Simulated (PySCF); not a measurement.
C4H2F4S: excited-state calculation

The run: excited-state calculation of C4H2F4S. Method and program: TDDFT revPBE/6-311G**, vertical, gas phase, core orbitals frozen in the response (PySCF 2.14.0).

The geometry comes from this level: GFN2-xTB. It belongs to a series of runs on one base structure; here: revPBE/6-311G**; 3 states.

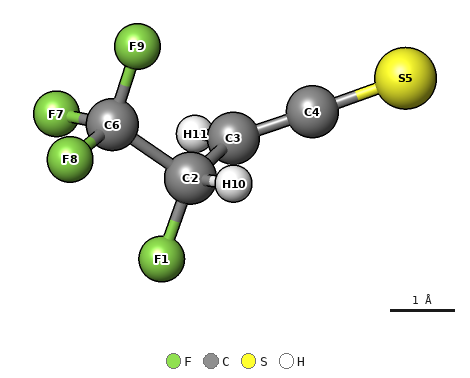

The structure (ball-and-stick view, seen at a tilt; atoms are numbered from 1 in the order of the input). Bond lengths as drawn: C–C 1.30 to 1.54 Å, C–F 1.33 to 1.37 Å, C–H 1.08 to 1.10 Å and C–S 1.55 Å.

## Input
```
{"job": {"kind": "uv", "xc": "revPBE", "basis": "6-311G**", "nstates": 3, "ntriplets": 2, "tda": false}, "charge": 0, "multiplicity": 1}
F     -0.513815    -0.814373     1.676493
C     -0.168996     0.028109     0.647317
C      0.984453    -0.524409    -0.132572
C      2.118499     0.097972    -0.291648
S      3.460767     0.834827    -0.513091
C     -1.403402     0.175269    -0.261706
F     -1.744659    -0.971128    -0.851579
F     -2.471649     0.618530     0.402699
F     -1.150569     1.060914    -1.236285
H      0.055179     1.007817     1.086397
H      0.839617    -1.510859    -0.551987
```

The first line tells a small driver script what to run in PySCF; the rest is the geometry in Å.

Launch command:
```bash
OMP_NUM_THREADS=1 python <driver script> task.json out
```

## What the program printed
```
coarse grid: 11552 points
cycle   1  E = -950.8587011086  dE =  1.426e+00  |g| = 1.051e+00  |ddm| = 3.118e+00
cycle   2  E = -950.3576251430  dE =  5.011e-01  |g| = 2.072e+00  |ddm| = 1.840e+00
cycle   3  E = -951.0233317367  dE = -6.657e-01  |g| = 1.504e-01  |ddm| = 1.314e+00
cycle   4  E = -951.0214052007  dE =  1.927e-03  |g| = 1.716e-01  |ddm| = 2.900e-01
cycle   5  E = -951.0289691200  dE = -7.564e-03  |g| = 5.658e-02  |ddm| = 1.846e-01
cycle   6  E = -951.0297519018  dE = -7.828e-04  |g| = 1.776e-02  |ddm| = 5.755e-02
cycle   7  E = -951.0298171022  dE = -6.520e-05  |g| = 3.860e-03  |ddm| = 1.453e-02
cycle   8  E = -951.0298192977  dE = -2.196e-06  |g| = 7.622e-04  |ddm| = 2.874e-03
final grid: 113744 points
cycle   9  E = -951.0581423139  dE = -7.473e-05  |g| = 1.569e-02  |ddm| = 4.589e-02
cycle  10  E = -951.0575493117  dE =  5.930e-04  |g| = 4.701e-02  |ddm| = 5.092e-02
cycle  11  E = -951.0581968348  dE = -6.475e-04  |g| = 4.409e-03  |ddm| = 4.429e-02
cycle  12  E = -951.0582030017  dE = -6.167e-06  |g| = 1.293e-03  |ddm| = 4.895e-03
cycle  13  E = -951.0582032929  dE = -2.912e-07  |g| = 2.549e-04  |ddm| = 8.948e-04
cycle  14  E = -951.0582033014  dE = -8.518e-09  |g| = 8.303e-05  |ddm| = 2.104e-04
cycle  15  E = -951.0582033027  dE = -1.270e-09  |g| = 3.962e-05  |ddm| = 8.329e-05
cycle  16  E = -951.0582033030  dE = -3.613e-10  |g| = 1.371e-05  |ddm| = 3.955e-05
```

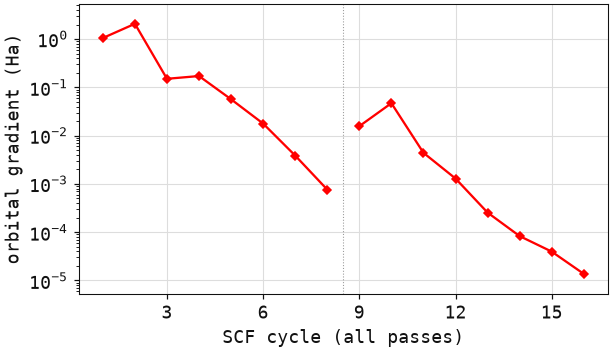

Convergence of the self-consistent field: orbital gradient against the SCF cycle. The dotted line marks the change from a coarse to the final integration grid. The first 8 cycles use a coarse grid, the final grid takes over at cycle 9, and the field converges after 16 cycles in all.

```
converged SCF energy = -951.0582033030

Static polarisability (au): isotropic 64.014, principal 39.159 43.984 108.898

Singlet excitations
state   eV       nm        f      main configurations
  1   2.5803    480.5   0.00007   H->L 1.00
  2   4.9006    253.0   0.00783   H-1->L 0.58, H-2->L 0.32, H->L+1 0.08
  3   5.1022    243.0   0.00136   H-2->L 0.57, H->L+1 0.22, H-1->L 0.11

Triplet excitations (Tamm-Dancoff, eV): 2.2345 4.0302
```

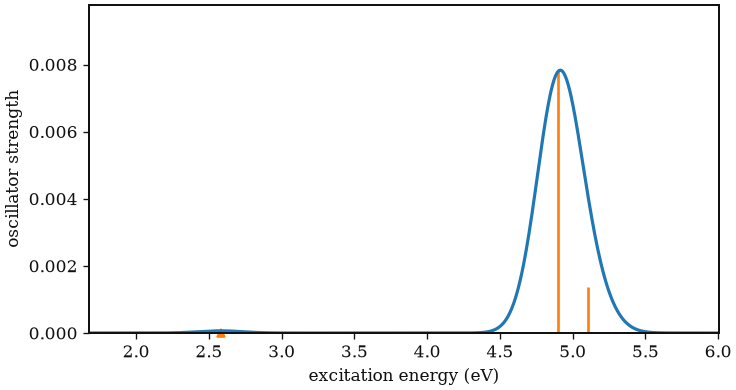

Computed excitations as sticks (degenerate states added up, dark ones marked on the axis), with a Gaussian envelope of 0.35 eV full width at half maximum, scaled to the tallest. Of the 3 states the lowest lies at 2.58 eV (f = 0.000); the strongest line is at 4.90 eV, or 253 nm (f = 0.008).

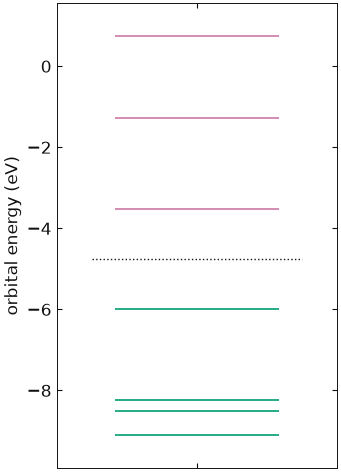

Orbital energies near the frontier; the dotted line parts filled from empty levels, and levels within 0.02 eV of each other stand side by side. Highest filled −5.99 eV, lowest empty −3.53 eV, 2.46 eV apart.

## Key numbers

```tsv
quantity	value
outcome	converged
total energy	−951.058203 hartree
HOMO	−5.99 eV
LUMO	−3.53 eV
dipole moment	1.41 D
mean polarisability	64.01 a.u.
lowest singlet excitation	2.58 eV
hardware	1 CPU thread, shared host
wall time	21 s
peak memory	0.65 GiB
```

## Notes

Settings chosen away from the usual ones: revPBE/6-311G**; 3 states.

Hardware: one thread of Intel Xeon 6975P-C. The machine was shared with other jobs.
